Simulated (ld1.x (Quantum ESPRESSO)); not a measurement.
# A PAW potential for Dy, from input to tests

Task: generate the file, and judge it by its errors in other configurations, its logarithmic derivatives, its ghosts and its cutoff.

Method: ld1.x (Quantum ESPRESSO) 7.5, LDA (PZ), scalar-relativistic.

**1. Starting point**

The settings as typed:

```
element                 : dysprosium (Dy, Z = 66)
type                    : PAW
frozen core             : [Kr] 4d10
valence charge          : 20
reference configuration : 4f10 5s2 5p6 5d0 6s0 6p0 (charge +2)
partial waves           : 5s (bound): rcut 1.85, rcutus 2.55 bohr; 6s (bound, empty): rcut 1.85, rcutus 2.55 bohr; 5p (bound): rcut 1.95, rcutus 2.20 bohr; 6p (bound, empty): rcut 1.95, rcutus 2.20 bohr; 5d (bound, empty): rcut 1.65, rcutus 2.00 bohr; 5d channel at -0.55 Ry: rcut 1.65, rcutus 2.00 bohr; 4f (bound): rcut 0.90, rcutus 1.20 bohr; 4f channel at 3.1 Ry: rcut 0.90, rcutus 1.20 bohr
local potential         : all-electron potential smoothed inside 1.05 bohr (lloc = -1)
core correction         : Bessel-smoothed model core, default radius (core density twice the valence density)
augmentation charge     : PSQ, inside the norm-conserving radii
```

An earlier all-electron run gives the scale for the radii.

All-electron outer shells of the reference configuration (LDA (PZ), scalar-relativistic, ld1.x):

```json
{"shell": "4p", "level (eV)": "-305.02", "outermost node (bohr)": "0.28", "outermost maximum (bohr)": "0.51"}
{"shell": "4d", "level (eV)": "-166.91", "outermost node (bohr)": "0.26", "outermost maximum (bohr)": "0.53"}
{"shell": "5s", "level (eV)": "-63.29", "outermost node (bohr)": "0.63", "outermost maximum (bohr)": "1.16"}
{"shell": "5p", "level (eV)": "-39.62", "outermost node (bohr)": "0.67", "outermost maximum (bohr)": "1.33"}
{"shell": "4f", "level (eV)": "-17.38", "outermost node (bohr)": "–", "outermost maximum (bohr)": "0.54"}
{"shell": "6s", "level (eV)": "-14.52", "outermost node (bohr)": "1.55", "outermost maximum (bohr)": "3.00"}
{"shell": "5d", "level (eV)": "-13.74", "outermost node (bohr)": "0.76", "outermost maximum (bohr)": "1.94"}
{"shell": "6p", "level (eV)": "-9.99", "outermost node (bohr)": "1.85", "outermost maximum (bohr)": "3.71"}
```

**2. Generating the potential**

Dy.in

```
 &input
   title='Dy', zed=66., rel=1, dft='PZ', iswitch=3,
   config='[Xe] 4f10 5d0 6s0 6p0',
   nld=4, rlderiv=2.75, eminld=-7.0, emaxld=5.0, deld=0.02
 /
 &inputp
   pseudotype=3, lpaw=.true., tm=.true., lloc=-1, rcloc=1.05,
   nlcc=.true., new_core_ps=.true.,
   which_augfun='PSQ', rmatch_augfun_nc=.true.,
   file_pseudopw='Dy.UPF', file_wfcaegen='ae.wfc', file_wfcncgen='nc.wfc', file_beta='beta', file_chi='chi', file_wfcusgen='us.wfc'
 /
8
5S  1  0   2.00   0.00  1.85  2.55  0.0
6S  2  0   0.00   0.00  1.85  2.55  0.0
5P  2  1   6.00   0.00  1.95  2.20  0.0
6P  3  1   0.00   0.00  1.95  2.20  0.0
5D  3  2   0.00   0.00  1.65  2.00  0.0
5D  3  2   0.00  -0.55  1.65  2.00  0.0
4F  4  3  10.00   0.00  0.90  1.20  0.0
4F  4  3   0.00   3.10  0.90  1.20  0.0
 &test
   configts(1)='4f10 5s2 5p6 5d0 6s0 6p0'
 /
```

Launch:

```
$ ld1.x < Dy.in > Dy.out
```

Output in Dy.out (without the banner and most projector matrices):

```text
     Program LD1 v.7.5
     --------------------------- All-electron run ----------------------------

     Dy
     scalar relativistic calculation

     atomic number is 66.00
     dft =PZ   lsd =0 sic =0 latt =0  beta=0.20 tr2=1.0E-14
     Exchange-correlation= PZ
                           (   1   1   0   0   0   0   0)
     mesh =1265 r(mesh) = 100.51885 a.u. xmin = -7.00 dx = 0.01250
     1 Ry =  13.60569312 eV, c = 137.03599908

     n l     nl                  e(Ry)          e(Ha)          e(eV)
     1 0     1S 1( 2.00)     -3941.5524     -1970.7762    -53627.5526
     2 0     2S 1( 2.00)      -657.3025      -328.6513     -8943.0563
     2 1     2P 1( 6.00)      -583.5663      -291.7832     -7939.8241
     3 0     3S 1( 2.00)      -147.0655       -73.5327     -2000.9277
     3 1     3P 1( 6.00)      -124.4316       -62.2158     -1692.9783
     4 0     4S 1( 2.00)       -29.8726       -14.9363      -406.4368
     4 1     4P 1( 6.00)       -22.4183       -11.2092      -305.0172
     3 2     3D 1(10.00)       -95.2715       -47.6358     -1296.2352
     5 0     5S 1( 2.00)        -4.6515        -2.3258       -63.2874
     5 1     5P 1( 6.00)        -2.9117        -1.4558       -39.6156
     4 2     4D 1(10.00)       -12.2678        -6.1339      -166.9118
     4 3     4F 1(10.00)        -1.2776        -0.6388       -17.3829
     5 2     5D 1( 0.00)        -1.0096        -0.5048       -13.7367
     6 0     6S 1( 0.00)        -1.0674        -0.5337       -14.5234
     6 1     6P 1( 0.00)        -0.7343        -0.3672        -9.9913

     final scf error:  8.1E-15 reached in  27 iterations

     Etot =  -24297.367544 Ry,  -12148.683772 Ha, -330582.526503 eV

     Ekin =   26209.813321 Ry,   13104.906661 Ha,  356602.676862 eV
     Encl =  -59412.621941 Ry,  -29706.310971 Ha, -808349.901762 eV
     Eh   =    9415.001952 Ry,    4707.500976 Ha,  128097.627308 eV
     Exc  =    -509.560876 Ry,    -254.780438 Ha,   -6932.928911 eV

     normalization and overlap integrals

     s(1S/1S) =  1.000000  <r> =   0.0211  <r2> =    0.0006  r(max) =   0.0134
     s(2S/2S) =  1.000000  <r> =   0.0898  <r2> =    0.0095  r(max) =   0.0760
     s(2P/2P) =  1.000000  <r> =   0.0795  <r2> =    0.0077  r(max) =   0.0614
     s(3S/3S) =  1.000000  <r> =   0.2348  <r2> =    0.0630  r(max) =   0.2145
     s(3P/3P) =  1.000000  <r> =   0.2336  <r2> =    0.0632  r(max) =   0.2118
     s(4S/4S) =  1.000000  <r> =   0.5302  <r2> =    0.3175  r(max) =   0.4955
     s(4P/4P) =  1.000000  <r> =   0.5620  <r2> =    0.3595  r(max) =   0.5145
     s(3D/3D) =  1.000000  <r> =   0.2122  <r2> =    0.0529  r(max) =   0.1734
     s(5S/5S) =  1.000000  <r> =   1.2989  <r2> =    1.9006  r(max) =   1.1593
     s(5P/5P) =  1.000000  <r> =   1.5349  <r2> =    2.6787  r(max) =   1.3302
     s(4D/4D) =  1.000000  <r> =   0.6102  <r2> =    0.4326  r(max) =   0.5341
     s(4F/4F) =  1.000000  <r> =   0.8657  <r2> =    1.0179  r(max) =   0.5408
     s(5D/5D) =  1.000000  <r> =   2.4361  <r2> =    6.9461  r(max) =   1.9355
     s(6S/6S) =  1.000000  <r> =   3.3372  <r2> =   12.4631  r(max) =   2.9977
     s(6P/6P) =  1.000000  <r> =   4.1503  <r2> =   19.3524  r(max) =   3.7075

     ------------------------ End of All-electron run ------------------------

     --------------------- Generating PAW atomic setup --------------------

      Generating local potential from pseudized AE potential:
      Matching radius rcloc =   1.0500

      Local pseudo, rcloc= 1.062 Estimated cut-off energy=    21.68 Ry

      Computing core charge for nlcc:

       r > 0.75 : true rho core
      Core charge pseudized with two Bessel functions
      Integrated core pseudo-charge :  26.99
      Wfc-us  5S rcutus= 2.548  Estimated cut-off energy=     8.91 Ry
      Wfc-us  6S rcutus= 2.548  Estimated cut-off energy=    18.36 Ry
      Wfc-us  5P rcutus= 2.193  Estimated cut-off energy=    17.40 Ry
      Wfc-us  6P rcutus= 2.193  Estimated cut-off energy=    31.50 Ry
      Wfc-us  5D rcutus= 1.984  Estimated cut-off energy=    28.22 Ry
      Wfc-us  5D rcutus= 1.984  Estimated cut-off energy=    29.12 Ry
      Wfc-us  4F rcutus= 1.204  Estimated cut-off energy=   109.15 Ry
      Wfc-us  4F rcutus= 1.204  Estimated cut-off energy=   187.48 Ry

     Required augmentation: PSQ   radius:    2.550000

     Q pseudized with Bessel functions
     Expected ecutrho=     707.4863 due to l1=  3   l2=  3

     Estimated PAW energy = -760.069206 Ryd

     The PAW screened D coefficients
     7.33422    11.78473     0.00000     0.00000     0.00000     0.00000
     0.00000     0.00000
    11.78473    14.00367     0.00000     0.00000     0.00000     0.00000
     0.00000     0.00000
     0.00000     0.00000     3.13161     2.36782     0.00000     0.00000
     0.00000     0.00000
     0.00000     0.00000     2.36782     1.47729     0.00000     0.00000
     0.00000     0.00000
     0.00000     0.00000     0.00000     0.00000     0.55352     0.48146
     0.00000     0.00000
     0.00000     0.00000     0.00000     0.00000     0.48146     0.41980
     0.00000     0.00000
     0.00000     0.00000     0.00000     0.00000     0.00000     0.00000
    -2.76566    -2.19930
     0.00000     0.00000     0.00000     0.00000     0.00000     0.00000
    -2.19930   -10.30528

     The PAW descreened D coefficients (US)
     5.24888     2.17074     0.00000     0.00000     0.00000     0.00000
     0.00000     0.00000
     2.17074    -1.34983     0.00000     0.00000     0.00000     0.00000
     0.00000     0.00000
     0.00000     0.00000     2.23978     0.29546     0.00000     0.00000
     0.00000     0.00000
     0.00000     0.00000     0.29546    -1.11939     0.00000     0.00000
     0.00000     0.00000
     0.00000     0.00000     0.00000     0.00000     0.50985     0.42195
     0.00000     0.00000
     0.00000     0.00000     0.00000     0.00000     0.42195     0.34947
     0.00000     0.00000
     0.00000     0.00000     0.00000     0.00000     0.00000     0.00000
    13.83406     5.95771
     0.00000     0.00000     0.00000     0.00000     0.00000     0.00000
     5.95771   -10.42939

     ------------------- End of pseudopotential generation -------------------

     [... the all-electron block is printed once more ...]


     Computing logarithmic derivative in   2.76382
     Computing logarithmic derivative in   2.76382
     Computing the partial wave expansion
     R is outside the sphere for l=    0 j= 0.00
     R is outside the sphere for l=    0 j= 0.00
     R is outside the sphere for l=    1 j= 0.00
     R is outside the sphere for l=    1 j= 0.00
     R is outside the sphere for l=    2 j= 0.00
     R is outside the sphere for l=    2 j= 0.00
     R is outside the sphere for l=    3 j= 0.00
     R is outside the sphere for l=    3 j= 0.00

     ---------------------- Testing the pseudopotential ----------------------

     Dy
     scalar relativistic calculation

     atomic number is 66.00   valence charge is 20.00
     dft = SLA  PZ   NOGX NOGC   lsd =0 sic =0 latt =0  beta=0.20 tr2=1.0E-14
     mesh =1265 r(mesh) = 100.51885 xmin = -7.00 dx = 0.01250

     n l     nl             e AE (Ry)        e PS (Ry)    De AE-PS (Ry)
     4 3     4F   1(10.00)       -1.27762       -1.27762       -0.00000
     1 0     5S   1( 2.00)       -4.65154       -4.65154        0.00000
     2 1     5P   1( 6.00)       -2.91170       -2.91170        0.00000
     3 2     5D   1( 0.00)       -1.00963       -1.00963        0.00000
     2 0     6S   1( 0.00)       -1.06745       -1.06745        0.00000
     3 1     6P   1( 0.00)       -0.73434       -0.73436        0.00001

     eps = 9.8E-15  iter = 13

     Etot =  -24297.367544 Ry,  -12148.683772 Ha, -330582.526503 eV
     Etotps =  -760.069169 Ry,    -380.034584 Ha,  -10341.267864 eV

     Ekin =     563.135568 Ry,     281.567784 Ha,    7661.849729 eV
     Encl =   -1077.863436 Ry,    -538.931718 Ha,  -14665.079136 eV
     Ehrt =     264.219570 Ry,     132.109785 Ha,    3594.890388 eV
     Ecxc =    -509.560871 Ry,    -254.780436 Ha,   -6932.928844 eV
     (Ecc =    -104.080482 Ry,     -52.040241 Ha,   -1416.087103 eV)

     ---------------------- End of pseudopotential test ----------------------
```

Run time: 3 s. Hardware: 1 thread, shared host. This counts the later configuration tests of the new file too.

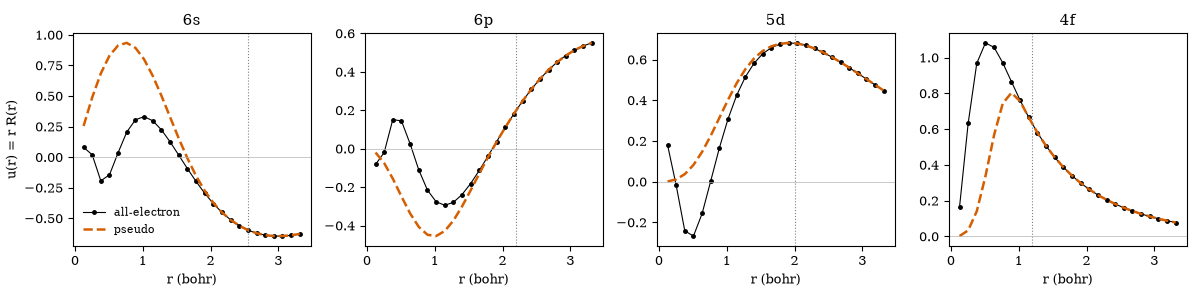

Bound waves of the atom and their pseudo partners (6s, 6p, 5d, 4f), with the matching radii dotted. The curves join 26 sampled radii, too few to resolve the innermost nodes.

**3. Testing the new file in other configurations**

Dy.test.in

```
 &input
   title='Dy', zed=66., rel=1, dft='PZ', iswitch=2,
   config='[Xe] 4f10 5d0 6s0 6p0'
 /
 &test
   file_pseudo='Dy.UPF', nconf=10,
   configts(1)='4f10 5s2 5p6 5d0 6s0 6p0',
   configts(2)='4f10 5s2 5p6 5d0 6s2 6p0',
   configts(3)='4f10 5s2 5p6 5d0 6s1 6p0',
   configts(4)='4f9 5s2 5p6 5d0 6s0 6p0',
   configts(5)='4f10 5s2 5p5 5d0 6s2 6p0',
   configts(6)='4f11 5s2 5p6 5d0 6s0 6p0',
   configts(7)='4f10 5s2 5p6 5d1 6s1 6p0',
   configts(8)='4f10 5s1 5p6 5d0 6s2 6p0',
   configts(9)='4f10 5s2 5p6 5d0 6s0 6p0', lsdts(9)=1,
   configts(10)='4f10 5s2 5p6 5d0 6s2 6p0', lsdts(10)=1
 /
```

Launch:

```
$ ld1.x < Dy.test.in > Dy.test.out
```

Dy.test.out, the pseudopotential blocks:

```text
     ---------------------- Testing the pseudopotential ----------------------

     Dy
     scalar relativistic calculation

     atomic number is 66.00   valence charge is 20.00
     dft =SLA  PZ   NOGX NOGC   lsd =0 sic =0 latt =0  beta=0.20 tr2=1.0E-14
     mesh =1265 r(mesh) = 100.51885 xmin = -7.00 dx = 0.01250

     n l     nl             e AE (Ry)        e PS (Ry)    De AE-PS (Ry)
     4 3     4F   1(10.00)       -1.27762       -1.27762       -0.00000
     1 0     5S   1( 2.00)       -4.65154       -4.65154        0.00000
     2 1     5P   1( 6.00)       -2.91170       -2.91170        0.00000
     3 2     5D   1( 0.00)       -1.00963       -1.00963        0.00000
     2 0     6S   1( 0.00)       -1.06745       -1.06745        0.00000
     3 1     6P   1( 0.00)       -0.73434       -0.73436        0.00001

     eps = 5.8E-15  iter = 16

     Etot =  -24297.367545 Ry,  -12148.683772 Ha, -330582.526507 eV
     Etotps =  -760.069168 Ry,    -380.034584 Ha,  -10341.267846 eV

     Ekin =     563.135571 Ry,     281.567786 Ha,    7661.849770 eV
     Encl =   -1077.863437 Ry,    -538.931719 Ha,  -14665.079157 eV
     Ehrt =     264.219570 Ry,     132.109785 Ha,    3594.890385 eV
     Ecxc =    -509.560871 Ry,    -254.780436 Ha,   -6932.928845 eV
     (Ecc =    -104.080482 Ry,     -52.040241 Ha,   -1416.087103 eV)

     ---------------------- End of pseudopotential test ----------------------

     ---------------------- Testing the pseudopotential ----------------------

     Dy
     [...]
     n l     nl             e AE (Ry)        e PS (Ry)    De AE-PS (Ry)
     4 3     4F   1(10.00)       -0.24390       -0.24175       -0.00215
     1 0     5S   1( 2.00)       -3.60580       -3.60247       -0.00333
     2 1     5P   1( 6.00)       -1.87209       -1.86929       -0.00280
     3 2     5D   1( 0.00)       -0.09828       -0.09755       -0.00073
     2 0     6S   1( 2.00)       -0.28669       -0.28589       -0.00081
     3 1     6P   1( 0.00)       -0.08889       -0.08934        0.00045

     eps = 2.1E-15  iter = 25

     Etot =  -24298.714658 Ry,  -12149.357329 Ha, -330600.854915 eV
     Etotps =  -761.415738 Ry,    -380.707869 Ha,  -10359.588864 eV
     dEtot_ae =      -1.347113 Ry
     dEtot_ps =      -1.346570 Ry,   Delta E=      -0.000543 Ry

     [...]
     ---------------------- End of pseudopotential test ----------------------

     ---------------------- Testing the pseudopotential ----------------------

     Dy
     [...]
     n l     nl             e AE (Ry)        e PS (Ry)    De AE-PS (Ry)
     4 3     4F   1(10.00)       -0.72273       -0.72185       -0.00087
     1 0     5S   1( 2.00)       -4.08965       -4.08794       -0.00171
     2 1     5P   1( 6.00)       -2.35424       -2.35274       -0.00149
     3 2     5D   1( 0.00)       -0.52417       -0.52353       -0.00065
     2 0     6S   1( 1.00)       -0.67020       -0.66959       -0.00061
     3 1     6P   1( 0.00)       -0.40933       -0.40948        0.00015

     eps = 3.1E-15  iter = 23

     Etot =  -24298.240436 Ry,  -12149.120218 Ha, -330594.402804 eV
     Etotps =  -760.942105 Ry,    -380.471052 Ha,  -10353.144761 eV
     dEtot_ae =      -0.872892 Ry
     dEtot_ps =      -0.872937 Ry,   Delta E=       0.000045 Ry

     [...]
     ---------------------- End of pseudopotential test ----------------------
```

7 tests gave no usable energy difference (4f9 5s2 5p6 5d0 6s0 6p0; 4f10 5s2 5p5 5d0 6s2 6p0; 4f11 5s2 5p6 5d0 6s0 6p0; 4f10 5s2 5p6 5d1 6s1 6p0; others); the test run stopped with "negative rho".

Energies count from the reference configuration 4f10 5s2 5p6 5d0 6s0 6p0; the error is all-electron less pseudo.

```csv
valence configuration,charge,ΔE all-electron (eV),error AE − PS (meV)
4f10 5s2 5p6 5d0 6s2 6p0,0,-18.328,-7.4
4f10 5s2 5p6 5d0 6s1 6p0,+1,-11.876,+0.6
```

**4. Logarithmic derivatives**

Taken from the files of the generation run. The phase is arctan(r·u′/u) with u = r·R, unwrapped, with energies in Ry. A pole is an energy at which the radial function vanishes at the test radius. The pseudo phase is shifted by a multiple of π to meet the all-electron one at the reference energy. Levels narrower than the energy grid can be missing from the poles. Left out: s, p, where the overlap operator is not positive , so their phases aren't trusted. The last column is the largest difference on the grid between −1 and +1 Ry.

| channel | radius (bohr) | reference (Ry) | poles AE | poles PS | window around the reference with phases within 0.05 rad (Ry) | largest difference near zero (rad) |
| --- | --- | --- | --- | --- | --- | --- |
| d | 2.76 | -1.01 | -0.12 | -0.12 | below 2.4 | 0.000 |
| f | 2.76 | -1.28 | -1.24, 2.97 | -1.24, 2.97 | the whole range | 0.000 |

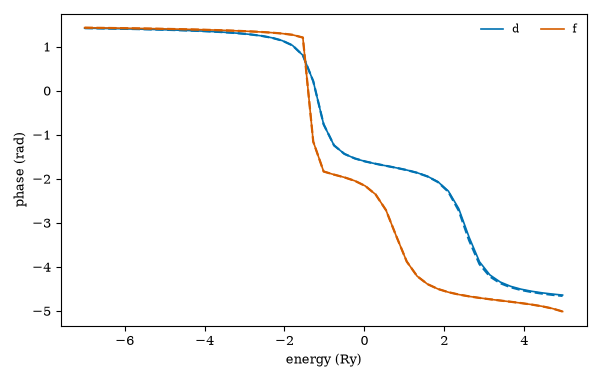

All-electron (solid) and pseudo (dashed) phases against energy.

**5. Cutoff and ghost test in a Bessel basis**

This step uses the generator's waves and projectors in a separate script. Basis: spherical Bessel functions vanishing at 20 bohr, q² up to the cutoff; potential fixed at the reference.

No cutoffs are read. The overlap operator is not positive in s, p (lowest eigenvalue -0.162), so the test is not defined there. The ghost test is not conclusive.

**6. Results**

| quantity | value |
| --- | --- |
| cutoffs | not determined |
| bound ghosts | not determined |
| largest test error (AE − PS) | -7.4 meV, for 4f10 5s2 5p6 5d0 6s2 6p0 (7 tests unsolved) |
| largest phase difference near zero energy, channels read | 0.000 rad |
| lowest eigenvalue of the overlap (Bessel basis) | -0.162 (s) |
| density cutoff estimated by the generator | 707 Ry |

What this shows: The overlap operator is not positive definite in s, p, so a plane-wave run would break down once the basis is large enough. The worst unpolarised test, 4f10 5s2 5p6 5d0 6s2 6p0, is off by 7.4 meV on 18.3 eV; by total energies transferability rates as good where solved. The test run broke off, so later configurations gave nothing; the verdict rests on few tests. No cutoffs are read. Ghosts could not be judged. Near zero energy the phases of the channels with partial waves that could be evaluated agree within 0.001 rad. These are tests on the free atom; a crystal test is still owed.
